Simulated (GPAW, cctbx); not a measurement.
# How the k-point mesh changes the density of ZnSnAs₂

ZnSnAs₂ in the tetragonal space group I4̄2d, with a = 5.933 Å and c = 11.915 Å. Three structure factors of the conventional cell, by PBE in GPAW, with meshes from 2 × 2 × 2 to 5 × 5 × 5 at a cutoff of 450 eV. The cell and the atoms were relaxed with PBE first.

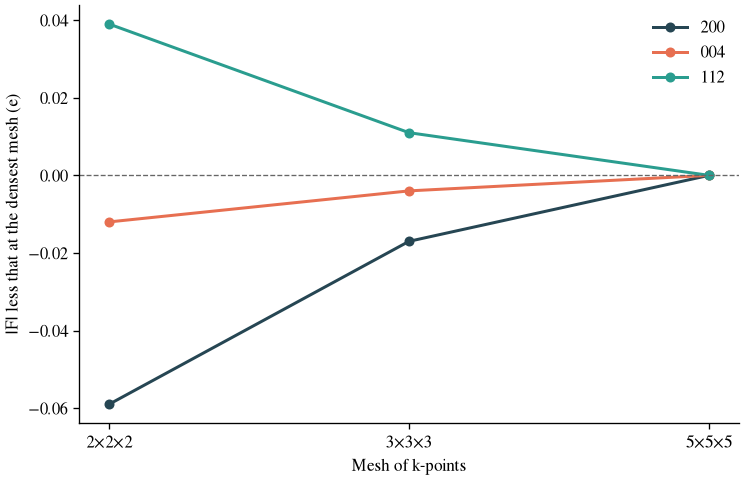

At 2 × 2 × 2 the worst of the three is off by 0.059 e from the last run. From 3 × 3 × 3 on, all three stay within 0.02 e of it. Bonding changes these structure factors by 0.98, 0.94 and 0.83 e, so even the coarsest run gives the change well.

Values given without a source come from calculations.

Measured cost of the runs behind these results (ZnSnAs2), on shared hosts:

| program | run | level | atoms | k-mesh | cutoff | hardware | runs | wall time |
| --- | --- | --- | --- | --- | --- | --- | --- | --- |
| GPAW | SCF and density | PBE | 8 | 5×5×5 | 450 eV | 4 MPI ranks of Intel Xeon Platinum 8488C (Sapphire Rapids) | 1 | 44 s |
| cctbx | structure factors | – | – | – | – | 1 thread of Intel Xeon Platinum 8488C (Sapphire Rapids) | 3 | 0.33 to 0.37 s each |
| GPAW | SCF and density | PBE | 8 | 2×2×2 | 450 eV | 4 MPI ranks of Intel Xeon Platinum 8488C (Sapphire Rapids) | 1 | 27 s |
| GPAW | SCF and density | PBE | 8 | 3×3×3 | 450 eV | 4 MPI ranks of Intel Xeon Platinum 8488C (Sapphire Rapids) | 1 | 24 s |

Each time is that of one step. Some steps read the files of earlier runs, which need not all be listed here.
